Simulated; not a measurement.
# linear Si chain: one bond drawn out, part 2 of 4

How fast does the current decay across a gap in a linear Si chain?

DFT revPBE, plane waves, PAW; relaxation of a chain's period (the session's first sound run).

So far. Step 2 (The relaxed wire): The cell's length comes to 2.237 Å with no moment.

## (3) Bands of the perfect wire

This step: DFT revPBE, plane waves, PAW; channels and complex bands of a perfect chain.

At the relaxed period the Bloch states of the perfect chain are found at each energy: those that move forward count the open channels, and those that decay describe how a disturbance dies away inside the wire itself. An energy step of 0.035 eV is under the 0.039 eV that the program asks for its thermal average at 300 K.

File input.yaml:

```yaml
crystal:
  lattice:
    - [7.5, 0.0, 0.0]
    - [0.0, 7.5, 0.0]
    - [0.0, 0.0, 2.2373755971]
  atoms:
    - { symbol: Si, position: [0.5, 0.5, 0.0] }
kpoints:
  mp_grid: { grid: [1, 1, 36] }
scf:
  occupations: { method: fermi_dirac, width: 0.05 }
hamiltonian:
  xc: revpbe
output:
  transmission:
    e_range: [-2, 2]
    de: 0.035
    kmesh: [1, 1]
    reduced_basis: true
    leads: [[0, 0]]
```

The run is started by

```console
dft run input.yaml --threads 4 --pin off --max-ram 8192MiB --backend cpu --events-out ev --progress --plain --runs-dir out
```

Numbers of over 12 decimals in the logs are rounded to 6 here.

The program printed:

```text
[...]
Crystal: 1 atoms, lattice volume = 125.852 Å³
Basis set: ecut = 420 eV, 2463 PW (Γ)
Bands: 6, of which v1, the nominal top of the filled ones, is band 2 counted from 1 (1 counted from 0)
Symmetry: 16 space group operations
[...]
k-points: 19 of 36
[...]
SCF iter   1: F=—  HF=-636.118489 eV  |F-HF|=—  |Δ(HF+E_count)|=         —  Δρ=3.87e-3  dr2=1.79e-2  ethr=1.77e-3  ⟨swp⟩=6.6  Hψ=1285  notcnv=0
[...]
SCF iter   6: F=-636.119979 eV  HF=-636.119979 eV  |F-HF|=1.55e-9  |Δ(HF+E_count)|=   9.89e-8  Δρ=6.48e-7  dr2=6.42e-10  ethr=8.19e-10  ⟨swp⟩=2.4  Hψ=635  notcnv=0
SCF 1 converged in 6 iterations: F = -636.119979 eV  dr2 = 6.42e-10
[...]
transmission: 3 of 18 steps passed
transmission: 6 of 18 steps passed
[...]
transmission: 18 of 18 steps passed
SCF converged after 6 iterations
Free energy (F): -636.119979 eV
[...]
Internal energy: -636.113154 eV  (E = F + TS)
E sigma→0 (E₀):  -636.116567 eV
Entropy (-TS):   -0.006825 eV (-6.825 meV/atom)
Fermi energy:    -3.219845 eV
[...]
--- Band table (eV; the first three rows and the last of 19) ---
[...]
--- Transmission ---
  basis      : 497 plane waves across, 3 finite elements along
  points     : 1, standing for a mesh of 1 x 1
  filling    : by the input's occupations and mesh, since the crystals that have channels conduct as metals do. If one of these is a semiconductor, that mesh has misplaced its level
  energies   : 115 from -2.000000 to 1.990000 eV about the Fermi level, 0.035000 eV apart; the leads are filled to 0.000000 eV, and channels, transmission and decay are at -0.005000 eV
  crystal 0  : Si1, at the sites [0, 0], period 2.2374 Å: whole cells are its period
    offset         : up to 0.0000 Å between an atom of the period and one for which it stands
    filled         : 39.0 meV over the level at which it is neutral
    channels       : 3.000000e0 a spin
    conductance    : 4.1323e14 S/m² at 300 K; may be off by some 0.0 % by where its bands' edges are placed, 0.0 % from the distance to neutral
```

It took 5.3 s on 4 threads of Arm Neoverse V1, shared host; peak memory 0.38 GiB.

This step gave:

* energy at zero smearing: -636.1166 eV
* channels at the energy nearest the Fermi level, one spin: 3
* conductance of the lead as this run defines it: 3.000 G₀
* band gap: 0 eV

Open channels of the lead, one spin against energy, zero at the Fermi level:

```csv
energy (eV),"open channels of the lead, one spin"
-1.5100,0
-1.2650,2
-0.9850,3
-0.7400,3
-0.4950,3
-0.2500,3
-0.0050,3
0.2400,3
0.4850,3
0.7650,3
1.0100,3
1.2550,3
1.5000,3
1.7450,3
```

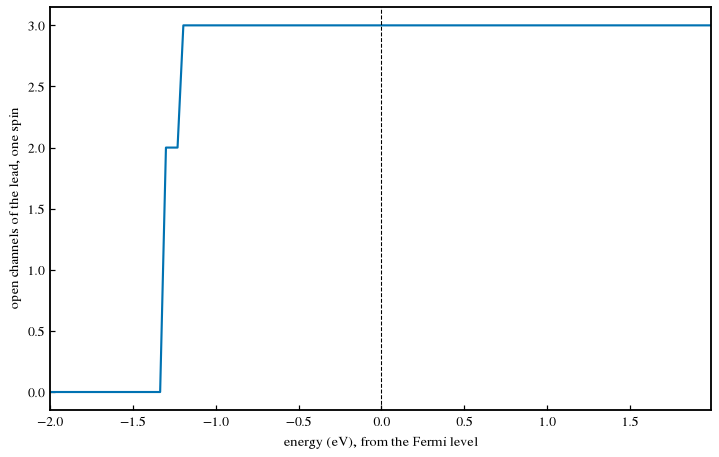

Open channels of the lead, one spin, plotted against energy.

The slowest values at each energy, most degenerate partners merged, listed up to 1.5 1/Å. Table of Im kz of the slowest decaying states by energy, zero at the Fermi level:

```csv
energy (eV),decay 1 (Å⁻¹),decay 2 (Å⁻¹),decay 3 (Å⁻¹),decay 4 (Å⁻¹)
-2.000,0.110,0.448,1.21,1.35
-1.510,0.0764,0.245,1.15,1.31
-0.985,1.09,1.25,1.36,1.44
-0.495,1.03,1.20,1.32,1.40
-0.005,0.967,1.14,1.27,1.35
0.485,0.898,1.09,1.21,1.30
1.010,0.817,1.02,1.15,1.24
1.500,0.733,0.955,1.10,1.19
```

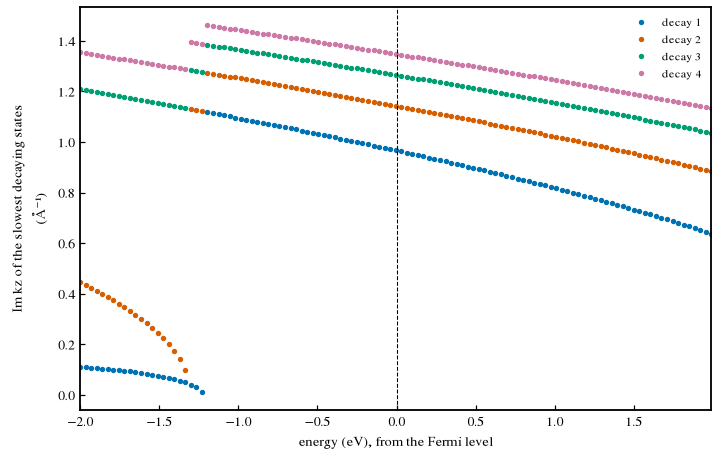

Im kz of the slowest decaying states, plotted against energy.

By hand: the program gives 4.1323 × 10^14 S/m² over the cell's cross-section of 56.25 Å² = 5.625 × 10^-19 m², so one cell conducts 2.324 × 10^-4 S. Divided by G0 = 2e²/h = 7.748 × 10^-5 S this is 3.00 G0, a resistance of 4.30 kΩ.

At the computed energy nearest the Fermi level there are 3 channels a spin, and the thermal average gives 3.00 G₀.

## (4) Transmission, stretch of the bond -0.2 Å

This step: DFT revPBE, plane waves, PAW; transmission of a junction in a chain.

System of this step: linear Si chain. The cell holds 15 atoms: 15 Si. Cell: a = 7.500 Å, b = 7.500 Å, c = 33.361 Å, α = 90.0°, β = 90.0°, γ = 90.0°. Vacuum lies along a and b. The structure's axis is c.

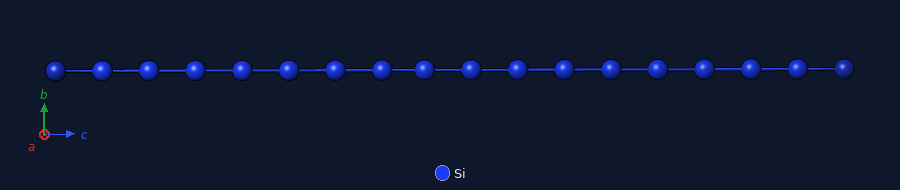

The cell of this step (silicon blue). Some periodic images of atoms are drawn too.

The cell is now read as a scatterer between two semi-infinite leads, named by two sites one period apart. The scattering states in its self-consistent potential are matched to the leads' states at each energy. One point across is taken, as for a wire in vacuum.

File input.yaml:

```yaml
crystal:
  lattice:
    - [7.5, 0.0, 0.0]
    - [0.0, 7.5, 0.0]
    - [0.0, 0.0, 33.3606339561]
  atoms:
    - { symbol: Si, position: [0.5, 0.5, 0.0] }
    - { symbol: Si, position: [0.5, 0.5, 0.067066339] }
    - { symbol: Si, position: [0.5, 0.5, 0.134132679] }
    - { symbol: Si, position: [0.5, 0.5, 0.201199018] }
    - { symbol: Si, position: [0.5, 0.5, 0.268265357] }
    - { symbol: Si, position: [0.5, 0.5, 0.335331697] }
    - { symbol: Si, position: [0.5, 0.5, 0.402398036] }
    - { symbol: Si, position: [0.5, 0.5, 0.463469285] }
    - { symbol: Si, position: [0.5, 0.5, 0.530535625] }
    - { symbol: Si, position: [0.5, 0.5, 0.597601964] }
    - { symbol: Si, position: [0.5, 0.5, 0.664668303] }
    - { symbol: Si, position: [0.5, 0.5, 0.731734643] }
    - { symbol: Si, position: [0.5, 0.5, 0.798800982] }
    - { symbol: Si, position: [0.5, 0.5, 0.865867321] }
    - { symbol: Si, position: [0.5, 0.5, 0.932933661] }
kpoints:
  mp_grid: { grid: [1, 1, 4] }
scf:
  occupations: { method: fermi_dirac, width: 0.05 }
hamiltonian:
  xc: revpbe
output:
  transmission:
    e_range: [-2, 2]
    de: 0.035
    kmesh: [1, 1]
    reduced_basis: true
    leads: [[14, 0]]
  dos: { projected: true, e_range: [-4, 3] }
  write_potential: true
  write_density: true
  volumetric_format: npy
```

The program printed:

```text
[...]
Crystal: 15 atoms, lattice volume = 1876.536 Å³
Basis set: ecut = 420 eV, 36719 PW (Γ)
Bands: 45, of which v1, the nominal top of the filled ones, is band 30 counted from 1 (29 counted from 0)
Symmetry: 16 space group operations
[...]
k-points: 3 of 4
[...]
SCF iter   1: F=—  HF=-9541.558062 eV  |F-HF|=—  |Δ(HF+E_count)|=         —  Δρ=3.80e-3  dr2=2.68e-1  ethr=1.77e-3  ⟨swp⟩=7.7  Hψ=699  notcnv=0
[...]
SCF iter   8: F=-9541.577873 eV  HF=-9541.577873 eV  |F-HF|=8.68e-10  |Δ(HF+E_count)|=   1.48e-7  Δρ=7.55e-7  dr2=2.47e-8  ethr=1.67e-10  ⟨swp⟩=81.7  Hψ=712  notcnv=0
SCF 1 converged in 8 iterations: F = -9541.577873 eV  dr2 = 2.47e-8
[...]
transmission: 42 of 252 steps passed
transmission: 84 of 252 steps passed
[...]
transmission: 252 of 252 steps passed
WARN: The output density's exchange-correlation potential varies sharply where the density is thin. Do not read a vacuum level from v_tot or v_xc, or from such a field of the output density. On a cell that repeats whose density bears no net charge and no dipole along the vacuum's axis use v_es (v_loc + v_h of the components); under efield.dipole_correction with no amplitude use v_es + v_field, which holds any externa [...]
SCF converged after 8 iterations
Free energy (F): -9541.577873 eV
[...]
Internal energy: -9541.463166 eV  (E = F + TS)
E sigma→0 (E₀):  -9541.520520 eV
Entropy (-TS):   -0.114707 eV (-7.647 meV/atom)
Fermi energy:    -3.242141 eV
[...]
--- Band table (eV) ---
  k-point 0: bands = [... 26 lower, -3.9414, -3.4456, -3.4456, -3.4045, -3.4045, -2.6006, -2.6006, -2.5303, ... 11 higher]
  k-point 1: bands = [... 26 lower, -3.6726, -3.6013, -3.6013, -3.2333, -3.2333, -2.8431, -2.8040, -2.8040, ... 11 higher]
  k-point 2: bands = [... 26 lower, -3.7398, -3.7398, -3.3443, -3.2095, -3.0510, -3.0510, -3.0009, -3.0009, ... 11 higher]
--- Transmission ---
  basis      : 497 plane waves across, 42 finite elements along
  points     : 1, standing for a mesh of 1 x 1
[...]
crystal 0  : Si1, at the sites [14, 0], period 2.2374 Å, over 33.56 Å; its Hamiltonian steps by up to 4.3 meV
[...]
filled         : 10.9 meV over the level at which it is neutral
    channels       : 3.000000e0 a spin
[...]
junction   : crystal 0 to crystal 0, -1.82 to 29.31 Å
    transmission   : 2.880804e0 a spin
    error estimate : 6.883310e-4 a spin from the reduction of the transverse basis, at the most 2.178265e-3 at -0.985000 eV
    conductance    : 3.9676e14 S/m² at 300 K (3.9676e14 on every other energy)
    error estimate : 0.0 % from the energy spacing and 0.0 % from band edges of the leads and from resonances (wavevectors taken as independent; lower de), 0.0 % from the reduction of the transverse basis, 0.0 % from the steps of its leads' Hamiltonians or their offsets (lay more layers), 0.0 % from the distance to neutral
    resistance     : 1.0048e-4 Ω µm² beyond half of each lead's own
```

Elapsed: 32 s, on 4 threads; peak memory 2.1 GiB; 1.9 min of CPU time.

Numbers from this step:

* energy at zero smearing: -9541.5205 eV
* transmission at the energy nearest the Fermi level, one spin: 2.881
* step of the lead's Hamiltonian: 4.3 meV
* conductance of the junction: 2.880 G₀

Transmission, one spin against energy, zero at the Fermi level:

```csv
energy (eV),"transmission, one spin"
-2.000,0
-1.790,0
-1.615,0
-1.405,0
-1.195,0.696
-0.985,2.48
-0.810,2.67
-0.600,2.77
-0.390,2.84
-0.215,2.87
-0.005,2.88
0.205,2.88
0.415,2.86
0.590,2.85
0.800,2.84
1.010,2.84
1.185,2.84
1.395,2.85
1.605,2.85
1.815,2.85
```

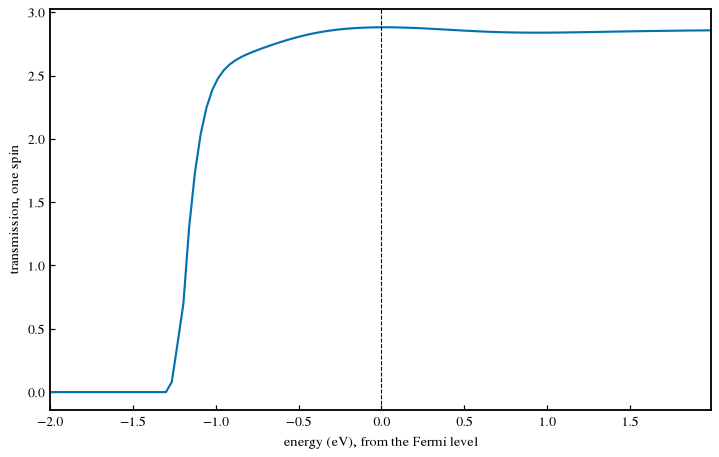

Transmission, one spin, plotted against energy.

Table of open channels of the lead, one spin by energy, zero at the Fermi level:

```csv
energy (eV),"open channels of the lead, one spin"
-1.5100,0
-1.2650,2
-0.9850,3
-0.7400,3
-0.4950,3
-0.2500,3
-0.0050,3
0.2400,3
0.4850,3
0.7650,3
1.0100,3
1.2550,3
1.5000,3
1.7450,3
```

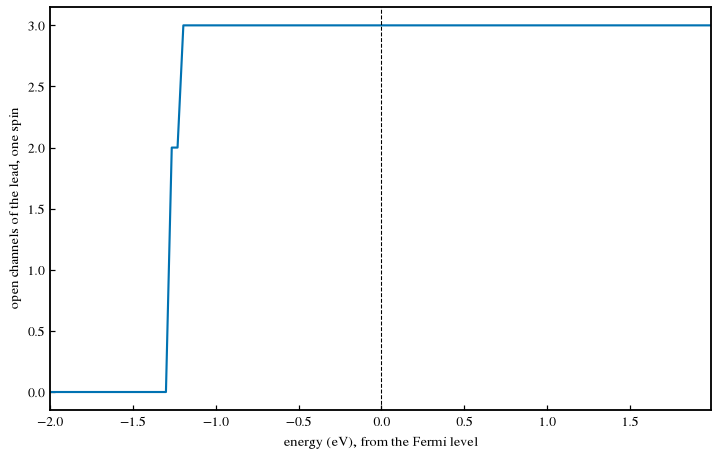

Open channels of the lead, one spin, plotted against energy.

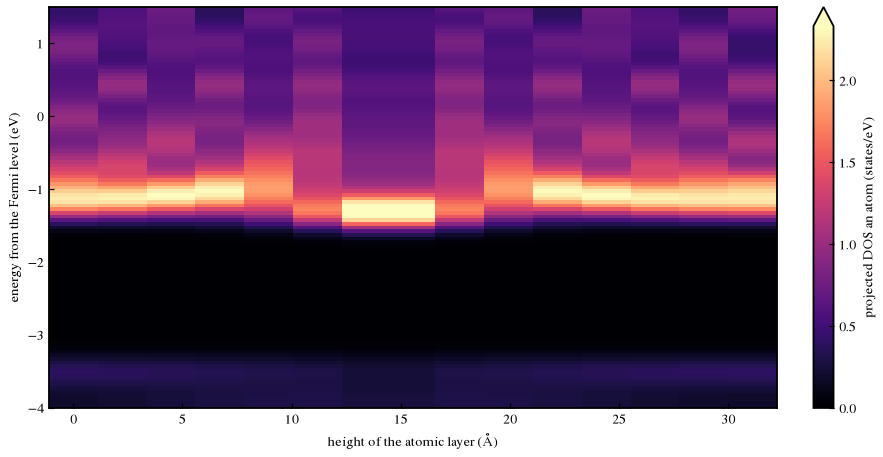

Projected DOS an atom over height of the atomic layer and energy from the Fermi level. Layers: Si Si Si Si Si Si Si Si Si Si Si Si Si Si Si (hydrogen named only where alone); broadened by a Gaussian of 0.15 eV, since few k-points sample the long cell.

By hand: the program gives 3.9676 × 10^14 S/m² over the cell's cross-section of 56.25 Å² = 5.625 × 10^-19 m², so one cell conducts 2.232 × 10^-4 S. Divided by G0 = 2e²/h = 7.748 × 10^-5 S this is 2.88 G0, a resistance of 4.48 kΩ.

The conductance is 2.88 G₀, with 3 channels a spin open in the lead. The lead's Hamiltonian steps by 4.3 meV, which the program lets pass, though it counts in the error estimate.

## (5) The open system, stretch of the bond 0.3 Å

The bond is now opened by 0.3 Å, the other bonds kept.

The cell differs from the one that the last finished run ended in (c 33.361 → 33.861 Å).

input.yaml, the sections that differ from step 4:

```yaml
crystal:
  lattice:
    - [7.5, 0.0, 0.0]
    - [0.0, 7.5, 0.0]
    - [0.0, 0.0, 33.8606339561]
  atoms:
    - { symbol: Si, position: [0.5, 0.5, 0.0] }
    - { symbol: Si, position: [0.5, 0.5, 0.06607601] }
    - { symbol: Si, position: [0.5, 0.5, 0.132152021] }
    - { symbol: Si, position: [0.5, 0.5, 0.198228031] }
    - { symbol: Si, position: [0.5, 0.5, 0.264304041] }
    - { symbol: Si, position: [0.5, 0.5, 0.330380051] }
    - { symbol: Si, position: [0.5, 0.5, 0.396456062] }
    - { symbol: Si, position: [0.5, 0.5, 0.471391918] }
    - { symbol: Si, position: [0.5, 0.5, 0.537467928] }
    - { symbol: Si, position: [0.5, 0.5, 0.603543938] }
    - { symbol: Si, position: [0.5, 0.5, 0.669619949] }
    - { symbol: Si, position: [0.5, 0.5, 0.735695959] }
    - { symbol: Si, position: [0.5, 0.5, 0.801771969] }
    - { symbol: Si, position: [0.5, 0.5, 0.867847979] }
    - { symbol: Si, position: [0.5, 0.5, 0.93392399] }
# kpoints, scf, hamiltonian, output: as in step 4
```

The program printed:

```text
[...]
Crystal: 15 atoms, lattice volume = 1904.661 Å³
Basis set: ecut = 420 eV, 37249 PW (Γ)
Bands: 45, of which v1, the nominal top of the filled ones, is band 30 counted from 1 (29 counted from 0)
Symmetry: 16 space group operations
[...]
k-points: 3 of 4
[...]
SCF iter   1: F=—  HF=-9541.582086 eV  |F-HF|=—  |Δ(HF+E_count)|=         —  Δρ=3.72e-3  dr2=4.57e-1  ethr=1.77e-3  ⟨swp⟩=7.7  Hψ=699  notcnv=0  defer=1
[...]
SCF iter   8: F=-9541.586779 eV  HF=-9541.586779 eV  |F-HF|=8.83e-9  |Δ(HF+E_count)|=   1.86e-7  Δρ=8.53e-7  dr2=3.61e-8  ethr=1.67e-10  ⟨swp⟩=28.3  Hψ=563  notcnv=0
SCF 1 converged in 8 iterations: F = -9541.586779 eV  dr2 = 3.61e-8
[...]
transmission: 42 of 252 steps passed
transmission: 84 of 252 steps passed
[...]
transmission: 252 of 252 steps passed
[...]
SCF converged after 8 iterations
Free energy (F): -9541.586779 eV
[...]
Internal energy: -9541.484210 eV  (E = F + TS)
E sigma→0 (E₀):  -9541.535495 eV
Entropy (-TS):   -0.102570 eV (-6.838 meV/atom)
Fermi energy:    -3.252156 eV
[...]
--- Band table (eV) ---
  k-point 0: bands = [... 26 lower, -3.9547, -3.4302, -3.4302, -3.3657, -3.3657, -2.6920, -2.6201, -2.6201, ... 11 higher]
  k-point 1: bands = [... 26 lower, -3.8667, -3.5677, -3.5677, -3.2131, -3.2131, -3.0445, -2.7975, -2.7975, ... 11 higher]
  k-point 2: bands = [... 26 lower, -3.6870, -3.6870, -3.5844, -3.3745, -3.0528, -3.0528, -2.9712, -2.9712, ... 11 higher]
--- Transmission ---
  basis      : 497 plane waves across, 42 finite elements along
  points     : 1, standing for a mesh of 1 x 1
[...]
filled         : 3.2 meV over the level at which it is neutral
    channels       : 3.000000e0 a spin
[...]
junction   : crystal 0 to crystal 0, -1.82 to 29.81 Å
    transmission   : 2.713613e0 a spin
[...]
conductance    : 3.7361e14 S/m² at 300 K (3.7360e14 on every other energy)
[...]
resistance     : 2.5665e-4 Ω µm² beyond half of each lead's own
```

The job ended after 31 s (4 threads; peak memory 2.2 GiB).

Numbers from this step:

| Item | Value |
| --- | --- |
| energy at zero smearing | -9541.5355 eV |
| transmission at the energy nearest the Fermi level, one spin | 2.714 |
| step of the lead's Hamiltonian | 5.2 meV |
| conductance of the junction | 2.712 G₀ |

Transmission, one spin against energy, zero at the Fermi level:

```csv
energy (eV),"transmission, one spin"
-2.000,0
-1.790,0
-1.615,0
-1.405,0
-1.195,0.438
-0.985,1.68
-0.810,2.17
-0.600,2.41
-0.390,2.59
-0.215,2.68
-0.005,2.71
0.205,2.69
0.415,2.66
0.590,2.64
0.800,2.63
1.010,2.63
1.185,2.63
1.395,2.64
1.605,2.66
1.815,2.67
```

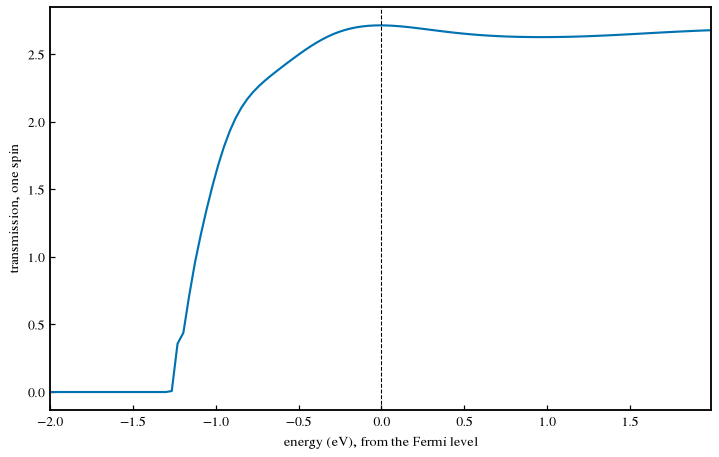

Transmission, one spin, plotted against energy.

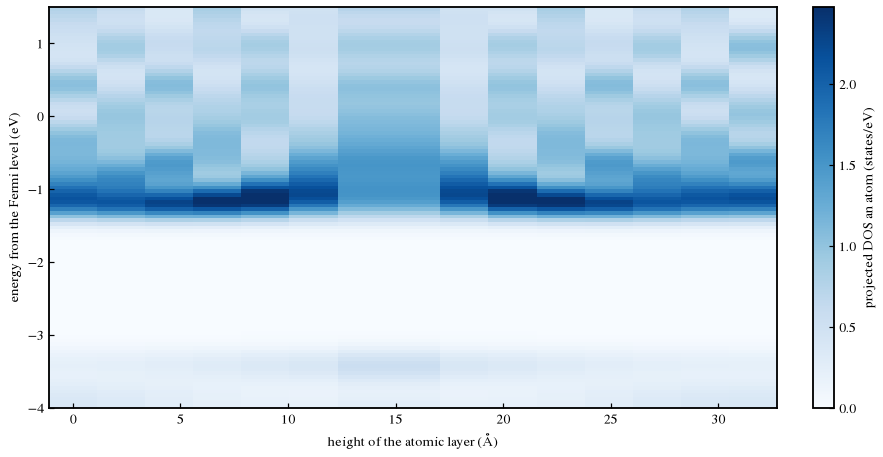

Projected DOS an atom over height of the atomic layer and energy from the Fermi level. Layers: Si Si Si Si Si Si Si Si Si Si Si Si Si Si Si (hydrogen named only where alone); broadened by a Gaussian of 0.15 eV, since few k-points sample the long cell.

The conductance is 2.71 G₀, with 3 channels a spin open in the lead. The conductance is 0.94 times that of the last run that gave one. The lead's Hamiltonian steps by 5.2 meV, which the program lets pass, though it counts in the error estimate.

[end of part 2 of 4]

[Logs are printed without paths, hosts, clocks, repeated set-up lines and the standing remarks that a program may print on its own settings, such as how far it seeks lower states.]

[Hosts, paths, dates, database ids (printed as entryN), source tags and the programs' standing remarks are cut or masked in the printed files.]
